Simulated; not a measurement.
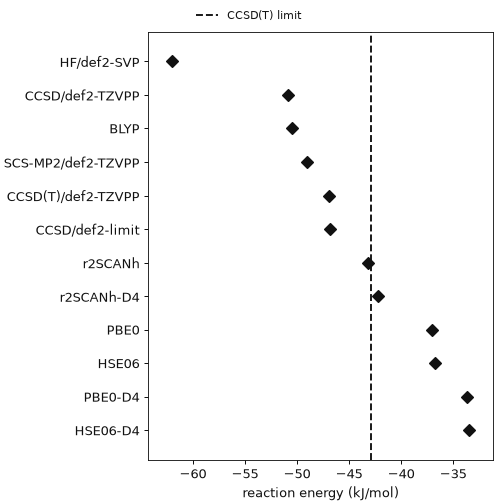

Electronic reaction energy of CH₇GaSSi (C[SiH2][S][GaH2]) + GeH₄O ([OH][GeH3]) → CH₈GeOSi (C[SiH2][O][GeH3]) + GaH₃S ([SH][GaH2]) (SMILES in brackets) at several levels (functionals in def2-TZVPP unless a basis is named), isolated molecules at PBE0-D4 triple-zeta geometries, minima by their frequencies, no zero-point or thermal terms. The line is frozen-core CCSD(T) at the basis limit (MP2 extrapolated from triple and quadruple zeta, plus CCSD(T) less MP2 in a smaller set). No dispersion term is added to BLYP, r2SCANh, PBE0 and HSE06. The distance of HF/def2-SVP, CCSD/def2-TZVPP, SCS-MP2/def2-TZVPP and CCSD(T)/def2-TZVPP to the limit includes basis error. The limit lies 4.1 kJ/mol from CCSD(T)/def2-TZVPP, so the line itself is uncertain by a part of that.

What range do the values span, the line included?

From −62.0 kJ/mol (HF/def2-SVP) to −33.5 kJ/mol (HSE06-D4).

What do zero-point energy and temperature add?

Zero-point change −5.4 kJ/mol; at 298.15 K and 1 bar the CCSD(T) limit plus thermal terms gives an enthalpy of reaction of −48.3 and a free energy of −52.5 kJ/mol (harmonic PBE0-D4 modes, ideal gas).

Caveats: no scalar relativity up to krypton; outer-core shells are correlated without core-valence functions, which makes the correlated values less sure; one conformer of each flexible molecule.
